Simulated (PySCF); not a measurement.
# CaI (SMILES [Ca][I]) at UBHLYP/def2-TZVPP (core potential)

Aim: the vertical ionisation energy of CaI at UBHLYP/def2-TZVPP (core potential), from 2 runs. The job is set up through a Python script.

Program for the calculation: PySCF 2.14.0.

4 further runs of the same task are left out: 1 that didn't finish, 3 set aside as unsound or not needed.

## (1) The structure to begin with

The species is CaI (2 atoms), meant as a doublet with charge 0. SMILES: `[Ca][I]`. Geometry: a GFN2-xTB relaxation, a rough one for these elements and not checked as a minimum.

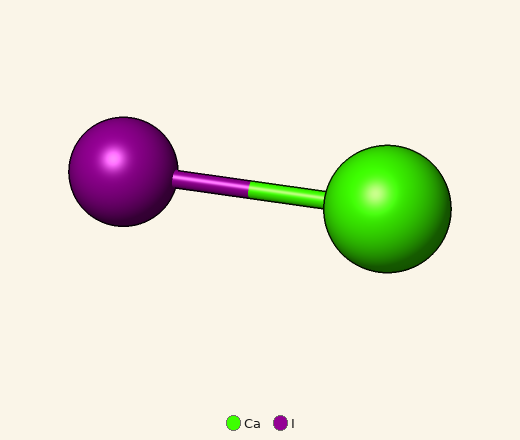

The structure, seen from a chosen angle (calcium green, iodine purple).

## (2) A single-point energy at UBHLYP/def2-TZVPP (core potential)

The input, job.py:

```python
from pyscf import gto, dft

mol = gto.M(
    atom='''
Ca     0.000000     0.000000     0.000000
I      0.000000     0.000000     2.927200
''',
    basis='def2-tzvpp',
    verbose=3,
    ecp={'I': 'def2-svp'},
    spin=1,
    max_memory=1860,
)

mf = dft.UKS(mol)
mf.xc = 'bhandhlyp'
mf.conv_tol = 1e-10
mf.grids.level = 5
mf.kernel()
if not mf.converged:
    mf = mf.newton().run(mf.mo_coeff, mf.mo_occ)

e_final = mf.e_tot
print(f'total energy: {e_final:.8f} hartree')
```

On the command line:

```
OMP_NUM_THREADS=1 python job.py
```

The program printed:

```text
WARN: HOMO -0.433507046264693 >= LUMO -0.433507046264686

converged SCF energy = -975.315577775563  <S^2> = 0.75043203  2S+1 = 2.000432
total energy: -975.31557778 hartree
```

It took 17 s on 1 thread of Arm Neoverse V1, shared host; peak memory 0.41 GiB.

## (3) The singlet cation

The input, job.py:

```python
from pyscf import gto, dft

system = gto.M(
    atom='Ca 0.000000 0.000000 0.000000; I 0.000000 0.000000 2.927200',
    verbose=3,
    max_memory=1860,
    ecp={'I': 'def2-svp'},
    basis='def2-tzvpp',
    charge=1,
)

myscf = dft.RKS(system)
myscf.xc = 'bhandhlyp'
myscf.grids.level = 5
myscf.conv_tol = 1e-10
myscf.kernel()
if not myscf.converged:
    myscf = myscf.newton().run(myscf.mo_coeff, myscf.mo_occ)

e_final = myscf.e_tot
print('E(%s) = %.9f' % ('BHLYP', e_final))
```

On the command line:

```
OMP_NUM_THREADS=1 python job.py
```

The program printed:

```text
converged SCF energy = -975.088099941947
E(BHLYP) = -975.088099942
```

Run time: 9 s. Hardware: 1 thread of Arm Neoverse V1, shared host; peak memory 0.4 GiB.

## (4) Summary of results

At UBHLYP/def2-TZVPP (core potential):

```
                                          quantity          value
                         doublet CaI: total energy  -975.31558 Eh
                        doublet CaI: dipole moment         5.16 D
   doublet CaI: HOMO energy (highest over α and β)       -5.15 eV
    doublet CaI: LUMO energy (lowest over α and β)       -2.08 eV
                                 doublet CaI: ⟨S²⟩          0.750
                      singlet cation: total energy  -975.08810 Eh
                       singlet cation: HOMO energy      -11.81 eV
                       singlet cation: LUMO energy       -7.21 eV
                     singlet cation: HOMO–LUMO gap        4.60 eV
vertical ionisation energy (to the singlet cation)       6.190 eV
```

**Reading.** Removing an electron at fixed nuclei costs 6.19 eV (143 kcal/mol). Only the singlet of the ionised species was computed; a triplet could lie lower.
